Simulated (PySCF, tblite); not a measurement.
# C3H5F: bond homolysis, EPR parameters

Aim: compute the bond homolysis, EPR parameters of C3H5F (`C=C(C)F`).

Programs: tblite 0.8.0 and PySCF 2.14.0, with routines of our own; each step states its level. All values are computed. Atoms count from 0.

## 1. The starting structure

9 atoms, charge 0, multiplicity 1; geometry from: start built from the parent or by distance geometry.

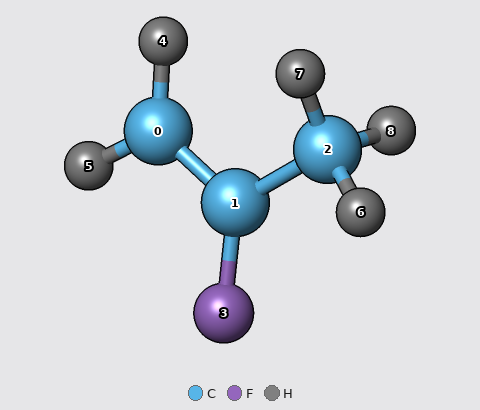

The starting geometry (carbon blue, fluorine purple, hydrogen grey).

## 2. Relaxing the molecule with GFN2-xTB

Job settings and geometry (Å):

```
{"job": {"kind": "relax", "xc": "GFN2-xTB", "basis": "xTB"}, "charge": 0, "multiplicity": 1}
C      1.217400    -0.185900     0.483300
C      0.222500     0.537500    -0.106700
C     -1.046000    -0.197300    -0.304200
F      0.430800     1.826100    -0.451200
H      1.087800    -1.221000     0.798800
H      2.158900     0.310600     0.661500
H     -1.870400     0.563500    -0.335300
H     -1.234600    -0.932600     0.505300
H     -0.939300    -0.689000    -1.301900
```

Command:

```
$ OMP_NUM_THREADS=1 python redox_run.py task.json out
```

This one command runs all jobs of the session in turn.

What it wrote:

```text
step      E/eV     max force
  0    -371.71039    3.889
  1    -371.85242    2.939
  2    -371.94294    0.821
  3    -371.99101    0.563
  4    -372.01467    0.424
  5    -372.02602    0.311
  6    -372.03758    0.269
  7    -372.04465    0.279
  8    -372.05075    0.250
  9    -372.05642    0.201
 10    -372.06150    0.218
 11    -372.06509    0.197
 12    -372.06786    0.209
 13    -372.07097    0.209
 14    -372.07441    0.279
 15    -372.07657    0.188
 16    -372.07741    0.070
 17    -372.07782    0.064
 18    -372.07825    0.098
 19    -372.07871    0.100
 20    -372.07901    0.054
 21    -372.07916    0.036
 22    -372.07929    0.040
 23    -372.07946    0.061
 24    -372.07965    0.055
 25    -372.07983    0.051
 26    -372.08003    0.049
 27    -372.08033    0.078
 28    -372.08086    0.120
 29    -372.08174    0.136
 30    -372.08322    0.181
 31    -372.08575    0.245
 32    -372.08950    0.283
 33    -372.09348    0.272
 34    -372.09320    0.315
 35    -372.09694    0.089
 36    -372.09749    0.076
 37    -372.09821    0.081
 38    -372.09859    0.097
 39    -372.09924    0.058
 40    -372.09943    0.035
 41    -372.09967    0.033
 42    -372.09978    0.030
 43    -372.09984    0.021
 44    -372.09987    0.019
 45    -372.09991    0.018
 46    -372.09993    0.016
 47    -372.09995    0.011
 48    -372.09996    0.008
```

Along the way: (not every step is listed)

| step | energy from step 0 (eV) | largest force (eV/Å) |
| --- | --- | --- |
| 0 | 0.0000 | 3.8891 |
| 1 | -0.1420 | 2.9391 |
| 2 | -0.2326 | 0.8206 |
| 3 | -0.2806 | 0.5631 |
| 4 | -0.3043 | 0.4243 |
| 5 | -0.3156 | 0.3114 |
| 6 | -0.3272 | 0.2691 |
| 7 | -0.3343 | 0.2794 |
| 8 | -0.3404 | 0.2501 |
| 11 | -0.3547 | 0.1972 |
| 14 | -0.3640 | 0.2785 |
| 17 | -0.3674 | 0.0638 |
| 20 | -0.3686 | 0.0541 |
| 23 | -0.3691 | 0.0608 |
| 26 | -0.3696 | 0.0491 |
| 29 | -0.3714 | 0.1360 |
| 32 | -0.3791 | 0.2827 |
| 35 | -0.3865 | 0.0885 |
| 38 | -0.3882 | 0.0971 |
| 41 | -0.3893 | 0.0328 |
| 43 | -0.3894 | 0.0210 |
| 44 | -0.3895 | 0.0187 |
| 45 | -0.3895 | 0.0183 |
| 46 | -0.3895 | 0.0160 |
| 47 | -0.3896 | 0.0108 |
| 48 | -0.3896 | 0.0085 |

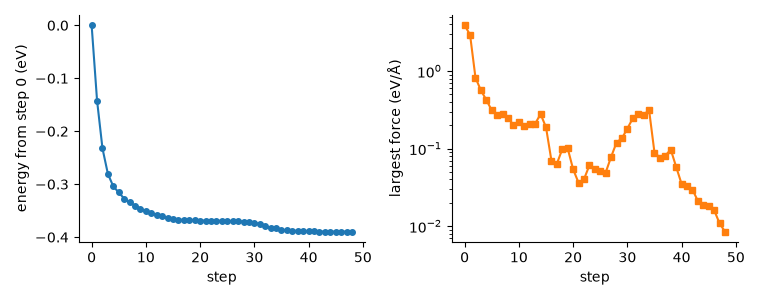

Energy and force, step by step.

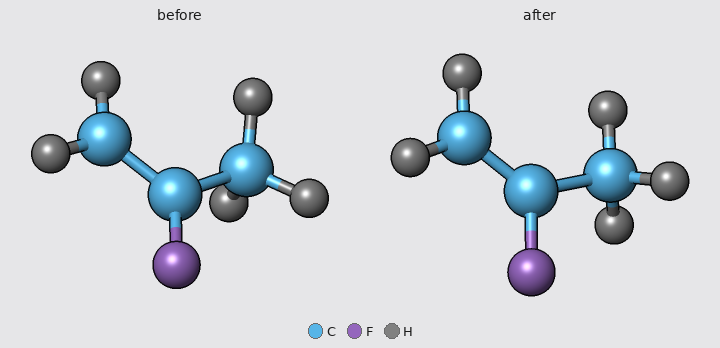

Before and after, at one scale.

Close pairs (by a distance rule), those that changed most:

| bond | before (Å) | after (Å) | change (Å) |
| --- | --- | --- | --- |
| C0–C1 | 1.364 | 1.318 | -0.046 |
| C2–H6 | 1.122 | 1.090 | -0.033 |
| C2–H8 | 1.117 | 1.090 | -0.028 |
| C2–H7 | 1.110 | 1.085 | -0.025 |
| C0–H4 | 1.090 | 1.073 | -0.017 |
| C1–C2 | 1.479 | 1.488 | +0.009 |
| C1–F3 | 1.350 | 1.357 | +0.007 |
| C0–H5 | 1.079 | 1.075 | -0.004 |

The next job starts from the end point, and lists it.

## 3. Infrared spectrum with GFN2-xTB

Job settings and geometry (Å):

```
{"job": {"kind": "ir", "xc": "GFN2-xTB", "basis": "xTB"}, "charge": 0, "multiplicity": 1}
C      1.265256    -0.131376     0.600484
C      0.280335     0.378786    -0.112225
C     -1.078394    -0.179738    -0.350102
F      0.466365     1.566948    -0.740273
H      1.148271    -1.067807     1.111052
H      2.208873     0.375221     0.691097
H     -1.833938     0.516921     0.011706
H     -1.192380    -1.131596     0.157357
H     -1.237266    -0.315371    -1.419456
```

What it wrote:

```text
mode    cm-1     km/mol
  1     122.5      0.66
  2     370.7      1.39
  3     437.4      6.70
  4     453.4      0.79
  5     723.9      5.07
  6     867.9     44.33
  7     869.8     46.12
  8     935.9     15.46
  9    1010.9     13.07
 10    1037.6      6.25
 11    1228.6    126.71
 12    1373.1      2.45
 13    1397.5     22.30
 14    1453.4      5.57
 15    1466.6     15.60
 16    1741.5    108.02
 17    3010.1     12.27
 18    3024.5     12.13
 19    3074.1     15.71
 20    3135.3      1.70
 21    3173.9     18.32
ZPE 184.875  H(298)-E 199.911  G(298)-E 113.939 kJ/mol  S 288.35 J/(mol K)
```

The strongest bands and the atoms that carry them (share of the mass-weighted mode):

| cm⁻¹ | km/mol | atoms |
| --- | --- | --- |
| 868 | 44.3 | H5 39 %, H4 35 %, C0 22 % |
| 870 | 46.1 | F3 35 %, C2 26 %, C0 17 % |
| 1229 | 126.7 | C1 61 %, H7 10 % |
| 1398 | 22.3 | H8 21 %, H6 21 %, C2 20 %, H7 17 % |
| 1467 | 15.6 | H6 41 %, H8 39 %, H7 13 % |
| 1742 | 108.0 | C1 56 %, C0 38 % |
| 3074 | 15.7 | H7 93 % |
| 3174 | 18.3 | H4 61 %, H5 29 % |

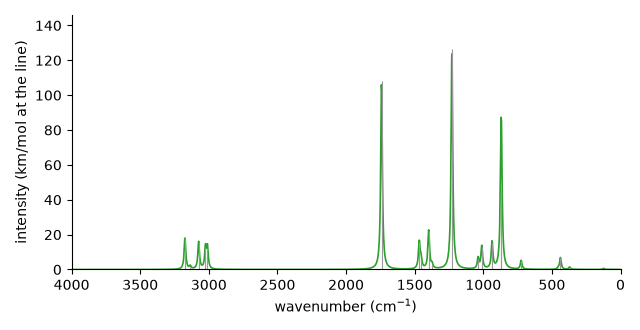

The infrared spectrum from these modes, unscaled. Lines are broadened to a width of 14 cm⁻¹ (Lorentzian).

## 4. Geometry optimisation at PBE0-D3(BJ)/def2-SVP

Settings changed since step 3:

```diff
@@ -1,2 +1,2 @@
-{"job": {"kind": "ir", "xc": "GFN2-xTB", "basis": "xTB"}, "charge": 0, "multiplicity": 1}
+{"job": {"xc": "PBE0", "basis": "def2-SVP", "d3": "d3bj", "grid": 1, "kind": "geom"}, "charge": 0, "multiplicity": 1}
 C      1.265256    -0.131376     0.600484
```

What it wrote:

```text
step   0  E = -216.74790873  max force = 0.014070
step   1  E = -216.74894619  max force = 0.002420
step   2  E = -216.74885638  max force = 0.004111
step   3  E = -216.74898953  max force = 0.000522
step   4  E = -216.74895082  max force = 0.001362
step   5  E = -216.74899444  max force = 0.000709
step   6  E = -216.74900149  max force = 0.000427
optimisation converged
```

Run time: 12 s. Hardware: 1 thread of Arm Neoverse V1, shared host.

Step by step: (the energy doesn't fall at every step)

| step | energy from step 0 (eV) | largest force component (eV/Å) |
| --- | --- | --- |
| 0 | 0.0000 | 0.7235 |
| 1 | -0.0282 | 0.1244 |
| 2 | -0.0258 | 0.2114 |
| 3 | -0.0294 | 0.0268 |
| 4 | -0.0284 | 0.0700 |
| 5 | -0.0295 | 0.0365 |
| 6 | -0.0297 | 0.0220 |

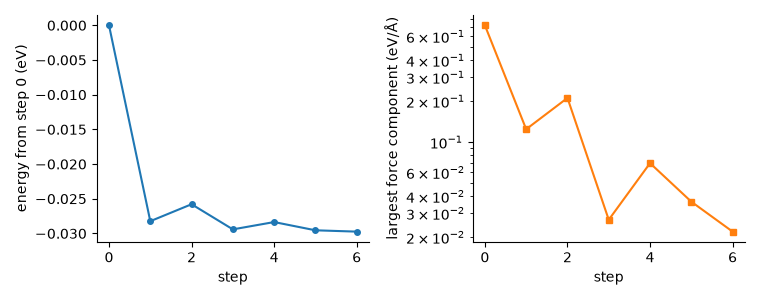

Energy and force, step by step.

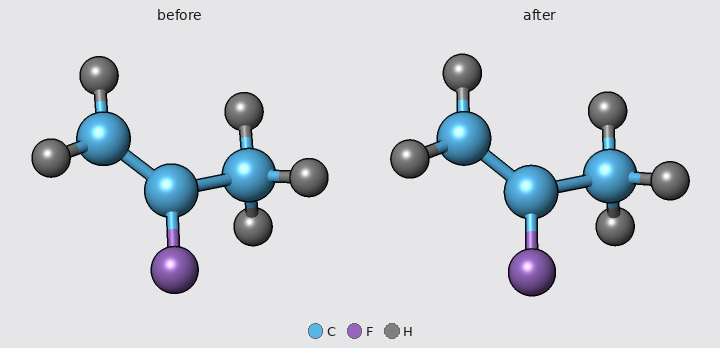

Before and after, at one scale.

Distances of close pairs at the start and the end, largest changes first:

| bond | before (Å) | after (Å) | change (Å) |
| --- | --- | --- | --- |
| C1–F3 | 1.357 | 1.340 | -0.017 |
| C0–H4 | 1.073 | 1.090 | +0.017 |
| C0–H5 | 1.075 | 1.091 | +0.016 |
| C2–H6 | 1.090 | 1.102 | +0.012 |
| C2–H7 | 1.085 | 1.097 | +0.012 |
| C2–H8 | 1.090 | 1.102 | +0.012 |
| C0–C1 | 1.318 | 1.330 | +0.012 |
| C1–C2 | 1.488 | 1.485 | -0.003 |

The next job starts from the end point, and lists it.

| at the end point | value |
| --- | --- |
| point group (found at 0.08 Å tolerance) | Cs |
| rotational constants (GHz, main isotopes) | 10.224, 9.099, 4.964 |
| dipole moment (D) | 1.48 |

## 5. Harmonic vibrations (C₃H₅F): PBE0-D3(BJ)/def2-SVP

Job settings and geometry (Å):

```
{"job": {"xc": "PBE0", "basis": "def2-SVP", "d3": "d3bj", "grid": 2, "kind": "hessian"}, "charge": 0, "multiplicity": 1}
C      1.270515    -0.141321     0.612199
C      0.294002     0.369628    -0.132730
C     -1.077760    -0.159628    -0.342795
F      0.503431     1.505426    -0.812576
H      1.113789    -1.067604     1.163972
H      2.236545     0.361228     0.678021
H     -1.826138     0.571553     0.002374
H     -1.225899    -1.103161     0.196468
H     -1.259226    -0.327258    -1.416339
```

What it wrote:

```text
coarse grid: 7448 points
cycle   1  E = -216.6688139019  dE =  3.210e-01  |g| = 4.947e-01  |ddm| = 2.925e+00
cycle   2  E = -216.6403697866  dE =  2.844e-02  |g| = 6.356e-01  |ddm| = 8.966e-01
cycle   3  E = -216.7166113268  dE = -7.624e-02  |g| = 7.706e-02  |ddm| = 5.108e-01
cycle   4  E = -216.7180686818  dE = -1.457e-03  |g| = 2.454e-02  |ddm| = 9.711e-02
cycle   5  E = -216.7182000057  dE = -1.313e-04  |g| = 8.954e-03  |ddm| = 2.639e-02
cycle   6  E = -216.7182163207  dE = -1.632e-05  |g| = 2.339e-03  |ddm| = 9.752e-03
cycle   7  E = -216.7182175899  dE = -1.269e-06  |g| = 3.379e-04  |ddm| = 2.218e-03
final grid: 72088 points
cycle   8  E = -216.7489639642  dE = -1.611e-05  |g| = 6.408e-03  |ddm| = 1.696e-02
cycle   9  E = -216.7489592609  dE =  4.703e-06  |g| = 8.299e-03  |ddm| = 1.184e-02
cycle  10  E = -216.7489736015  dE = -1.434e-05  |g| = 8.828e-04  |ddm| = 6.674e-03
cycle  11  E = -216.7489737484  dE = -1.469e-07  |g| = 7.384e-05  |ddm| = 8.295e-04
cycle  12  E = -216.7489737491  dE = -6.958e-10  |g| = 3.799e-05  |ddm| = 8.523e-05
cycle  13  E = -216.7489737494  dE = -3.361e-10  |g| = 1.474e-05  |ddm| = 4.482e-05
cycle  14  E = -216.7489737495  dE = -5.178e-11  |g| = 3.767e-06  |ddm| = 1.641e-05
converged SCF energy = -216.7489737495

mode    cm-1
  1     200.0
  2     394.2
  3     477.8
  4     489.9
  5     751.2
  6     865.7
  7     881.5
  8     959.4
  9    1013.3
 10    1055.7
 11    1313.6
 12    1380.2
 13    1418.5
 14    1439.0
 15    1453.3
 16    1782.8
 17    3060.9
 18    3142.6
 19    3193.8
 20    3200.1
 21    3310.5
ZPE 190.111  H(298)-E 204.512  G(298)-E 120.017 kJ/mol  S 283.40 J/(mol K)
```

Wall time 54 s (1 thread of Arm Neoverse V1, shared host); peak memory 1.2 GiB.

Zero-point energy 190.11 kJ/mol (xTB gave 184.88).

## 6. Single point (C₃H₅F): M06-2X/def2-TZVP

Geometry: PBE0-D3(BJ)/def2-SVP.

Settings changed since step 5:

```diff
@@ -1,2 +1,2 @@
-{"job": {"xc": "PBE0", "basis": "def2-SVP", "d3": "d3bj", "grid": 2, "kind": "hessian"}, "charge": 0, "multiplicity": 1}
+{"job": {"kind": "sp", "xc": "M06-2X", "basis": "def2-TZVP", "grid": 3}, "charge": 0, "multiplicity": 1}
 C      1.270515    -0.141321     0.612199
```

What it wrote:

```text
coarse grid: 33200 points
cycle   1  E = -217.0968416941  dE =  4.744e-01  |g| = 4.755e-01  |ddm| = 2.141e+00
cycle   2  E = -217.0967482876  dE =  9.341e-05  |g| = 5.195e-01  |ddm| = 5.709e-01
cycle   3  E = -217.1411407385  dE = -4.439e-02  |g| = 4.853e-02  |ddm| = 2.767e-01
cycle   4  E = -217.1416185820  dE = -4.778e-04  |g| = 2.273e-02  |ddm| = 4.951e-02
cycle   5  E = -217.1417426486  dE = -1.241e-04  |g| = 4.905e-03  |ddm| = 1.804e-02
cycle   6  E = -217.1417468100  dE = -4.161e-06  |g| = 2.306e-03  |ddm| = 5.402e-03
final grid: 105656 points
cycle   7  E = -217.1425978183  dE = -5.339e-06  |g| = 2.676e-03  |ddm| = 1.404e-02
cycle   8  E = -217.1425970837  dE =  7.346e-07  |g| = 3.340e-03  |ddm| = 3.753e-03
cycle   9  E = -217.1425996506  dE = -2.567e-06  |g| = 2.595e-04  |ddm| = 2.051e-03
cycle  10  E = -217.1425996652  dE = -1.458e-08  |g| = 9.709e-05  |ddm| = 2.685e-04
cycle  11  E = -217.1425996678  dE = -2.639e-09  |g| = 1.454e-05  |ddm| = 1.111e-04
converged SCF energy = -217.1425996678
```

Wall time 11 s (1 thread of Arm Neoverse V1, shared host); peak memory 0.74 GiB.

The fields below are evaluated on a grid from the run's orbitals.

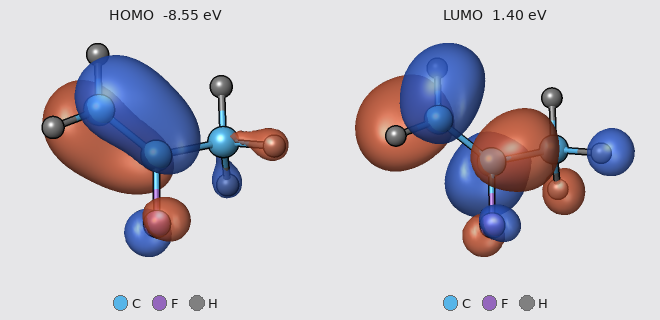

Frontier orbitals at M06-2X/def2-TZVP; each surface holds 70 % of the orbital's density, blue and red mark the sign.

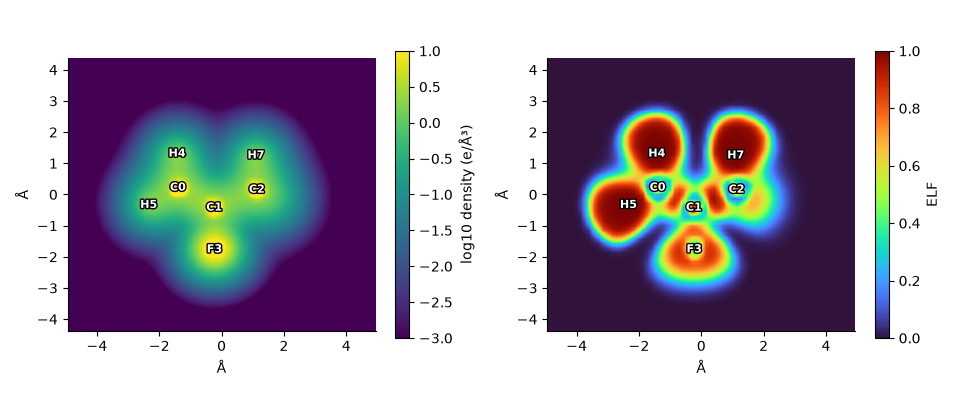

Density (left) and ELF (right) in a plane through or near 7 of the atoms.

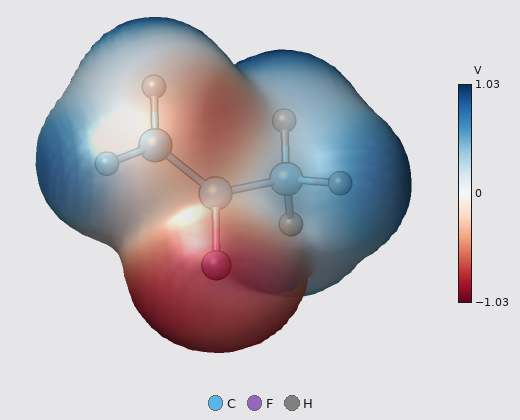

The potential that a unit positive charge feels on the 0.002 e/bohr³ surface, from -0.85 V near F3 to 1.03 V near H7.

## 7. Geometry optimisation with GFN2-xTB

This step treats C3H5 radical, labelled `C=[C]C` (the label fixes atoms and charge, not where charge and spin sit).

Job settings and geometry (Å):

```
{"job": {"kind": "relax", "xc": "GFN2-xTB", "basis": "xTB"}, "charge": 0, "multiplicity": 2}
C      1.286800    -0.147400     0.606900
C      0.283300     0.378300    -0.155700
C     -1.060300    -0.167200    -0.339600
H      1.111300    -1.053000     1.143400
H      2.233300     0.357400     0.689400
H     -1.837100     0.569800    -0.006400
H     -1.225500    -1.097300     0.185500
H     -1.247800    -0.318200    -1.411300
```

What it wrote:

```text
step      E/eV     max force
  0    -240.28508    3.965
  1    -240.39711    3.557
  2    -240.47488    0.688
  3    -240.48325    0.379
  4    -240.49172    0.274
  5    -240.49496    0.283
  6    -240.50177    0.255
  7    -240.50691    0.247
  8    -240.51272    0.220
  9    -240.51887    0.281
 10    -240.52595    0.325
 11    -240.53198    0.286
 12    -240.53602    0.169
 13    -240.53812    0.120
 14    -240.53948    0.126
 15    -240.54037    0.100
 16    -240.54090    0.063
 17    -240.54121    0.043
 18    -240.54137    0.036
 19    -240.54146    0.023
 20    -240.54152    0.013
 21    -240.54154    0.008
```

Along the way:

| step | energy from step 0 (eV) | largest force (eV/Å) |
| --- | --- | --- |
| 0 | 0.0000 | 3.9652 |
| 1 | -0.1120 | 3.5571 |
| 2 | -0.1898 | 0.6883 |
| 3 | -0.1982 | 0.3794 |
| 4 | -0.2066 | 0.2741 |
| 5 | -0.2099 | 0.2825 |
| 6 | -0.2167 | 0.2549 |
| 7 | -0.2218 | 0.2466 |
| 8 | -0.2276 | 0.2203 |
| 9 | -0.2338 | 0.2805 |
| 10 | -0.2409 | 0.3252 |
| 11 | -0.2469 | 0.2864 |
| 12 | -0.2509 | 0.1692 |
| 13 | -0.2530 | 0.1203 |
| 14 | -0.2544 | 0.1261 |
| 15 | -0.2553 | 0.0997 |
| 16 | -0.2558 | 0.0626 |
| 17 | -0.2561 | 0.0434 |
| 18 | -0.2563 | 0.0359 |
| 19 | -0.2564 | 0.0226 |
| 20 | -0.2564 | 0.0135 |
| 21 | -0.2565 | 0.0079 |

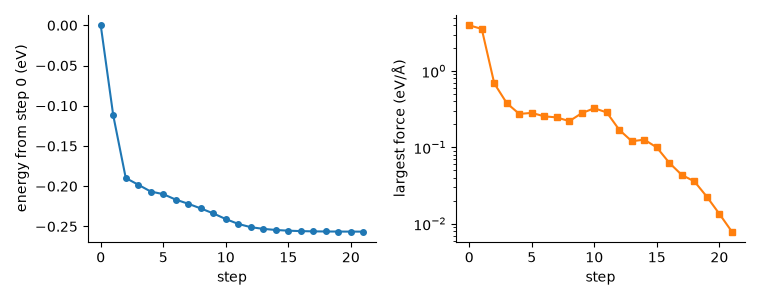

Energy and force, step by step.

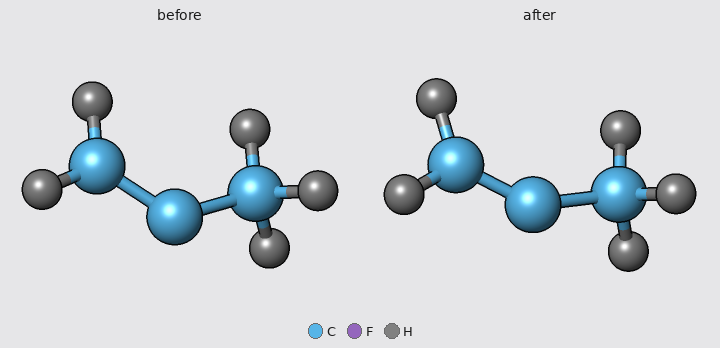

Before and after, at one scale.

Distances of close pairs at the start and the end, largest changes first:

| bond | before (Å) | after (Å) | change (Å) |
| --- | --- | --- | --- |
| C0–C1 | 1.366 | 1.293 | -0.073 |
| C2–H5 | 1.121 | 1.090 | -0.031 |
| C0–H3 | 1.067 | 1.094 | +0.027 |
| C2–H6 | 1.081 | 1.098 | +0.017 |
| C2–H7 | 1.098 | 1.090 | -0.008 |
| C1–C2 | 1.462 | 1.455 | -0.007 |
| C0–H4 | 1.076 | 1.080 | +0.005 |

The final coordinates are the input of the step that follows.

## 8. Infrared spectrum with GFN2-xTB

Job settings and geometry (Å):

```
{"job": {"kind": "ir", "xc": "GFN2-xTB", "basis": "xTB"}, "charge": 0, "multiplicity": 2}
C      1.293894    -0.148751     0.622704
C      0.253650     0.222861    -0.049484
C     -1.114689    -0.157412    -0.365862
H      1.333645    -1.055764     1.233640
H      2.210787     0.422630     0.628491
H     -1.806053     0.616662    -0.031687
H     -1.396178    -1.101925     0.117768
H     -1.231114    -0.276039    -1.443531
```

What it wrote:

```text
mode    cm-1     km/mol
  1     108.4      2.46
  2     275.8      7.16
  3     440.4      0.56
  4     850.5     38.12
  5     906.0      0.02
  6     963.3     12.81
  7    1029.8      3.55
  8    1083.3     11.92
  9    1369.7      2.03
 10    1385.3      1.09
 11    1441.4      6.18
 12    1454.3      7.84
 13    1813.2     74.65
 14    2830.1     27.12
 15    2873.0     41.63
 16    2991.4     25.25
 17    3000.1     22.74
 18    3045.8     18.75
ZPE 166.651  H(298)-E 181.008  G(298)-E 98.489 kJ/mol  S 276.77 J/(mol K)
```

The strongest bands and the atoms that carry them (share of the mass-weighted mode):

| cm⁻¹ | km/mol | atoms |
| --- | --- | --- |
| 850 | 38.1 | H4 45 %, H3 28 %, C0 22 % |
| 963 | 12.8 | C2 37 %, C0 17 %, H5 14 %, H7 14 % |
| 1813 | 74.7 | C1 60 %, C0 36 % |
| 2830 | 27.1 | H3 91 % |
| 2873 | 41.6 | H6 91 % |
| 2991 | 25.2 | H7 50 %, H5 41 % |
| 3000 | 22.7 | H5 52 %, H7 43 % |
| 3046 | 18.8 | H4 93 % |

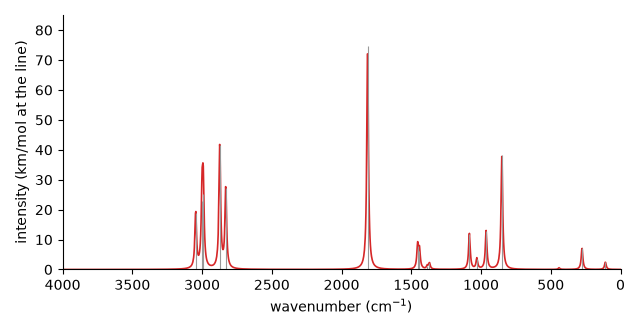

The infrared spectrum from these modes, unscaled. Lines are broadened to a width of 14 cm⁻¹ (Lorentzian).

[end of part 1 of 4]
